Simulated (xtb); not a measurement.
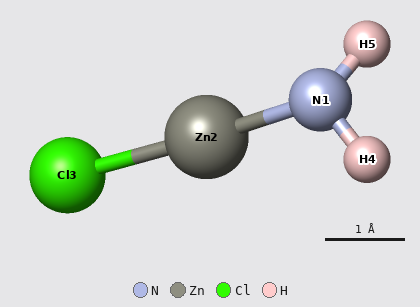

The structure as given in the input (ball-and-stick view, seen at a tilt; atoms are numbered from 1 in the order of the input). Sticks mark near contacts.

# Geometry relaxation, with input and output: ZnNH2Cl (part 1 of 3)

System: ZnNH2Cl, SMILES [NH2][Zn][Cl].
Method: GFN2-xTB (xtb 6.7.1).

The geometry comes from this level: PBE0-D4/def2-TZVP.

Input (coord):
```
$coord
     -0.853400317881      1.433735210754     -0.721119489157  n
      1.147063757648     -1.083568959860      0.461282147021  zn
      3.707831629128     -3.821593141831      1.722296389984  cl
     -2.042982913333      0.953177857261     -2.136902301727  h
     -1.864403794556      2.378787245679      0.596019619707  h
$end
```

Command:
```bash
xtb coord --gfn2 --opt vtight --chrg 0 | tee xtb.out
```

The program's output:
```
* xtb version 6.7.1
   ID    Z sym.   atoms
    1    7 n      1
    2   30 zn     2
    3   17 cl     3
    4    1 h      4, 5

           -------------------------------------------------
          |                Calculation Setup                |
           -------------------------------------------------

          program call               : xtb coord --gfn2 --opt vtight --chrg 0
          coordinate file            : coord
          omp threads                :                     1

           -------------------------------------------------
          |                 G F N 2 - x T B                 |
           -------------------------------------------------

      * Hamiltonian:
        H0-scaling (s, p, d)           1.850000    2.230000    2.230000
        zeta-weighting                 0.500000
      * Dispersion:
        s8                             2.700000
        a1                             0.520000
        a2                             5.000000
        s9                             5.000000
      * Repulsion:
        kExp                           1.500000    1.000000
        rExp                           1.000000
      * Coulomb:
        alpha                          2.000000
        third order                    shell-resolved
        anisotropic                    true
        a3                             3.000000
        a5                             4.000000
        cn-shift                       1.200000
        cn-exp                         4.000000
        max-rad                        5.000000

          ...................................................
          :                      SETUP                      :
          :.................................................:
          :  # basis functions                  20          :
          :  # atomic orbitals                  19          :
          :  # shells                            9          :
          :  # electrons                        16          :
          :  max. iterations                   250          :
          :  Hamiltonian                  GFN2-xTB          :
          :  restarted?                      false          :
          :  GBSA solvation                  false          :
          :  PC potential                    false          :
          :  electronic temp.          300.0000000     K    :
          :  accuracy                    1.0000000          :
          :  -> integral cutoff          0.2500000E+02      :
          :  -> integral neglect         0.1000000E-07      :
          :  -> SCF convergence          0.1000000E-05 Eh   :
          :  -> wf. convergence          0.1000000E-03 e    :
          :  Broyden damping             0.4000000          :
          :  net charge                          0          :
          :  unpaired electrons                  0          :
          ...................................................

 iter      E             dE          RMSdq      gap      omega  full diag
   1     -8.9468039 -0.894680E+01  0.117E+01    3.33       0.0  T
   2     -8.9815512 -0.347473E-01  0.674E+00    5.23       1.0  T
   3     -9.0507780 -0.692268E-01  0.423E+00    3.45       1.0  T
   4     -9.0845523 -0.337743E-01  0.112E+00    4.13       1.0  T
   5     -9.0882883 -0.373599E-02  0.258E-01    3.81       1.0  T
   6     -9.0884720 -0.183683E-03  0.160E-01    3.92       1.0  T
   7     -9.0885694 -0.974576E-04  0.476E-02    3.88       1.0  T
   8     -9.0885713 -0.182346E-05  0.341E-02    3.87       1.3  T
   9     -9.0885733 -0.205096E-05  0.200E-02    3.87       2.2  T
  10     -9.0885741 -0.840306E-06  0.692E-03    3.87       6.5  T
  11     -9.0885742 -0.332480E-07  0.235E-03    3.87      19.0  T
  12     -9.0885742 -0.175862E-07  0.787E-04    3.87      56.8  T
  13     -9.0885742  0.292957E-08  0.130E-03    3.87      34.5  T
  14     -9.0885742 -0.418713E-08  0.135E-04    3.87     332.2  T

   *** convergence criteria satisfied after 14 iterations ***

         #    Occupation            Energy/Eh            Energy/eV
      -------------------------------------------------------------
         1        2.0000           -1.0501310             -28.5755
         2        2.0000           -0.6139727             -16.7070
         3        2.0000           -0.5340067             -14.5311
         4        2.0000           -0.5219361             -14.2026
         5        2.0000           -0.4441216             -12.0852
         6        2.0000           -0.4319253             -11.7533
         7        2.0000           -0.4311978             -11.7335
         8        2.0000           -0.3998435             -10.8803 (HOMO)
         9                         -0.2575020              -7.0070 (LUMO)
        10                         -0.0898121              -2.4439
        11                         -0.0855493              -2.3279
        12                          0.0337510               0.9184
        13                          0.0337655               0.9188
       ...                                ...                  ...
        19                          0.9142866              24.8790
      -------------------------------------------------------------
                  HL-Gap            0.1423414 Eh            3.8733 eV
             Fermi-level           -0.3286728 Eh           -8.9436 eV

 SCC (total)                   0 d,  0 h,  0 min,  0.003 sec
 SCC setup                      ...        0 min,  0.000 sec (  2.529%)
 Dispersion                     ...        0 min,  0.000 sec (  0.776%)
 classical contributions        ...        0 min,  0.000 sec (  0.422%)
 integral evaluation            ...        0 min,  0.000 sec ( 15.171%)
 iterations                     ...        0 min,  0.002 sec ( 59.408%)
 molecular gradient             ...        0 min,  0.001 sec ( 19.665%)
 printout                       ...        0 min,  0.000 sec (  1.823%)

         :::::::::::::::::::::::::::::::::::::::::::::::::::::
         ::                     SUMMARY                     ::
         :::::::::::::::::::::::::::::::::::::::::::::::::::::
         :: total energy              -9.043930000438 Eh    ::
         :: gradient norm              0.008608109793 Eh/a0 ::
         :: HOMO-LUMO gap              3.873307439808 eV    ::
         ::.................................................::
         :: SCC energy                -9.088574310633 Eh    ::
         :: -> isotropic ES            0.069750957448 Eh    ::
         :: -> anisotropic ES          0.002206062091 Eh    ::
         :: -> anisotropic XC          0.004276960086 Eh    ::
         :: -> dispersion             -0.001950071189 Eh    ::
         :: repulsion energy           0.044644310195 Eh    ::
         :: add. restraining           0.000000000000 Eh    ::
         :: total charge               0.000000000000 e     ::
         :::::::::::::::::::::::::::::::::::::::::::::::::::::

      -----------------------------------------------------------
     |                   =====================                   |
     |                        A N C O P T                        |
     |                   =====================                   |
     |               Approximate Normal Coordinate               |
     |                Rational Function Optimizer                |
      -----------------------------------------------------------
      -----------------------------------------------------------
     |                   =====================                   |
     |                        A N C O P T                        |
     |                   =====================                   |
     |               Approximate Normal Coordinate               |
     |                Rational Function Optimizer                |
      -----------------------------------------------------------

          ...................................................
          :                      SETUP                      :
          :.................................................:
          :   optimization level         verytight          :
          :   max. optcycles                   200          :
          :   ANC micro-cycles                  20          :
          :   degrees of freedom                 9          :
          :.................................................:
          :   RF solver                   davidson          :
          :   write xtbopt.log                true          :
          :   linear?                        false          :
          :   energy convergence         0.1000000E-06 Eh   :
          :   grad. convergence          0.2000000E-03 Eh/α :
          :   maxmium RF displ.          1.0000000          :
          :   Hlow (freq-cutoff)         0.1000000E-01      :
          :   Hmax (freq-cutoff)         5.0000000          :
          :   S6 in model hess.         20.0000000          :
          ...................................................

generating ANC from exact Hessian ...
Using Lindh-Hessian (1995)
 Shifting diagonal of input Hessian by    9.2515155382368233E-003
 Lowest  eigenvalues of input Hessian
    0.000000    0.000000    0.000000    0.000000    0.000000    0.000000
    0.010000    0.021253    0.074292    0.100180    0.154749    0.262678
    0.636680    1.288988    1.297866
 Highest eigenvalues
    0.100180    0.154749    0.262678    0.636680    1.288988    1.297866

........................................................................
.............................. CYCLE    1 ..............................
........................................................................

 iter      E             dE          RMSdq      gap      omega  full diag
   1     -9.0885742 -0.908857E+01  0.135E-05    3.87       0.0  T
   2     -9.0885742 -0.959233E-13  0.876E-06    3.87    5103.2  T
   3     -9.0885742 -0.177636E-13  0.437E-06    3.87   10227.6  T
     SCC iter.                  ...        0 min,  0.001 sec
     gradient                   ...        0 min,  0.000 sec
 * total energy  :    -9.0439300 Eh     change       -0.9399059E-10 Eh
   gradient norm :     0.0086081 Eh/α   predicted     0.0000000E+00 (-100.00%)
   displ. norm   :     0.1944181 α      lambda       -0.9301882E-03
   maximum displ.:     0.1933510 α      in ANC's #2, #6, #3, ...

........................................................................
.............................. CYCLE    2 ..............................
........................................................................

 iter      E             dE          RMSdq      gap      omega  full diag
   1     -9.0894491 -0.908945E+01  0.628E-01    3.76       0.0  T
   2     -9.0894552 -0.612201E-05  0.344E-01    3.79       1.0  T
   3     -9.0893598  0.954047E-04  0.129E-01    3.75       1.0  T
   4     -9.0894690 -0.109199E-03  0.215E-02    3.80       2.1  T
   5     -9.0894692 -0.177093E-06  0.625E-03    3.79       7.2  T
   6     -9.0894693 -0.103052E-06  0.318E-03    3.79      14.1  T
   7     -9.0894693 -0.104341E-07  0.176E-03    3.79      25.4  T
   8     -9.0894693 -0.420327E-08  0.108E-03    3.79      41.4  T
   9     -9.0894693 -0.244720E-08  0.172E-04    3.79     260.1  T
  10     -9.0894693 -0.257128E-10  0.631E-05    3.79     708.3  T
     SCC iter.                  ...        0 min,  0.001 sec
     gradient                   ...        0 min,  0.000 sec
 * total energy  :    -9.0447503 Eh     change       -0.8202943E-03 Eh
   gradient norm :     0.0056763 Eh/α   predicted    -0.4826721E-03 ( -41.16%)
   displ. norm   :     0.3484827 α      lambda       -0.1279319E-02
   maximum displ.:     0.3466560 α      in ANC's #2, #6, #3, ...

........................................................................
.............................. CYCLE    3 ..............................
........................................................................

 iter      E             dE          RMSdq      gap      omega  full diag
   1     -9.0889049 -0.908890E+01  0.110E+00    3.44       0.0  T
   2     -9.0889186 -0.137093E-04  0.580E-01    3.57       1.0  T
   3     -9.0881118  0.806802E-03  0.468E-01    3.41       1.0  T
   4     -9.0891878 -0.107602E-02  0.475E-02    3.54       1.0  T
   5     -9.0891901 -0.233250E-05  0.961E-03    3.53       4.7  T
   6     -9.0891901 -0.140124E-07  0.519E-03    3.53       8.6  T
   7     -9.0891902 -0.334115E-07  0.287E-03    3.53      15.6  T
   8     -9.0891902 -0.106450E-07  0.169E-03    3.53      26.4  T
   9     -9.0891902 -0.509296E-08  0.394E-04    3.53     113.4  T
  10     -9.0891902 -0.162707E-09  0.164E-04    3.53     272.7  T
     SCC iter.                  ...        0 min,  0.001 sec
     gradient                   ...        0 min,  0.000 sec
 * total energy  :    -9.0455730 Eh     change       -0.8227391E-03 Eh
   gradient norm :     0.0044489 Eh/α   predicted    -0.7173415E-03 ( -12.81%)
   displ. norm   :     0.1348046 α      lambda       -0.2680080E-03
   maximum displ.:     0.1231888 α      in ANC's #2, #3, #6, ...

........................................................................
.............................. CYCLE    4 ..............................
........................................................................

 iter      E             dE          RMSdq      gap      omega  full diag
   1     -9.0896347 -0.908963E+01  0.436E-01    3.41       0.0  T
   2     -9.0896349 -0.145413E-06  0.234E-01    3.47       1.0  T
   3     -9.0895022  0.132728E-03  0.198E-01    3.40       1.0  T
   4     -9.0896843 -0.182165E-03  0.244E-02    3.45       1.8  T
   5     -9.0896849 -0.626269E-06  0.555E-03    3.45       8.1  T
   6     -9.0896850 -0.393148E-07  0.395E-03    3.45      11.3  T
   7     -9.0896850 -0.215425E-07  0.211E-03    3.45      21.2  T
   8     -9.0896850 -0.719504E-08  0.884E-04    3.45      50.6  T
   9     -9.0896850 -0.106959E-08  0.188E-04    3.45     238.4  T
     SCC iter.                  ...        0 min,  0.001 sec
     gradient                   ...        0 min,  0.000 sec
 * total energy  :    -9.0457606 Eh     change       -0.1875790E-03 Eh
   gradient norm :     0.0043402 Eh/α   predicted    -0.1364387E-03 ( -27.26%)
   displ. norm   :     0.1035423 α      lambda       -0.2435083E-03
   maximum displ.:     0.0714073 α      in ANC's #3, #2, #5, ...

........................................................................
.............................. CYCLE    5 ..............................
........................................................................

 iter      E             dE          RMSdq      gap      omega  full diag
   1     -9.0904154 -0.909042E+01  0.345E-01    3.45       0.0  T
   2     -9.0904169 -0.141793E-05  0.201E-01    3.45       1.0  T
   3     -9.0904103  0.656180E-05  0.398E-02    3.44       1.1  T
   4     -9.0904174 -0.711613E-05  0.205E-02    3.46       2.2  T
   5     -9.0904183 -0.908129E-06  0.649E-03    3.45       6.9  T
   6     -9.0904184 -0.332259E-07  0.530E-03    3.45       8.4  T
   7     -9.0904184 -0.564875E-07  0.182E-03    3.45      24.6  T
   8     -9.0904184 -0.462039E-08  0.734E-04    3.45      60.9  T
   9     -9.0904184 -0.449925E-09  0.232E-04    3.45     192.6  T
     SCC iter.                  ...        0 min,  0.001 sec
     gradient                   ...        0 min,  0.001 sec
 * total energy  :    -9.0459144 Eh     change       -0.1538220E-03 Eh
   gradient norm :     0.0053230 Eh/α   predicted    -0.1230570E-03 ( -20.00%)
   displ. norm   :     0.0594075 α      lambda       -0.6581968E-04
   maximum displ.:     0.0446362 α      in ANC's #2, #3, #5, ...

........................................................................
.............................. CYCLE    6 ..............................
........................................................................

 iter      E             dE          RMSdq      gap      omega  full diag
   1     -9.0898866 -0.908989E+01  0.193E-01    3.44       0.0  T
   2     -9.0898872 -0.557413E-06  0.110E-01    3.44       1.0  T
   3     -9.0898850  0.221193E-05  0.244E-02    3.44       1.8  T
   4     -9.0898874 -0.239982E-05  0.995E-03    3.45       4.5  T
   5     -9.0898876 -0.238311E-06  0.458E-03    3.44       9.8  T
   6     -9.0898877 -0.312159E-07  0.271E-03    3.44      16.5  T
   7     -9.0898877 -0.140422E-07  0.910E-04    3.44      49.1  T
   8     -9.0898877 -0.116991E-08  0.392E-04    3.44     114.0  T
     SCC iter.                  ...        0 min,  0.001 sec
     gradient                   ...        0 min,  0.000 sec
 * total energy  :    -9.0459558 Eh     change       -0.4132157E-04 Eh
   gradient norm :     0.0031858 Eh/α   predicted    -0.3302650E-04 ( -20.07%)
   displ. norm   :     0.0210129 α      lambda       -0.1945540E-04
   maximum displ.:     0.0137799 α      in ANC's #3, #2, #5, ...

........................................................................
.............................. CYCLE    7 ..............................
........................................................................
```

Time and hardware: the xtb run behind this (5 atoms in its input) took 0.06 s on one thread of Intel Xeon at 2.7 GHz. The host was shared with other jobs, which can slow a run.
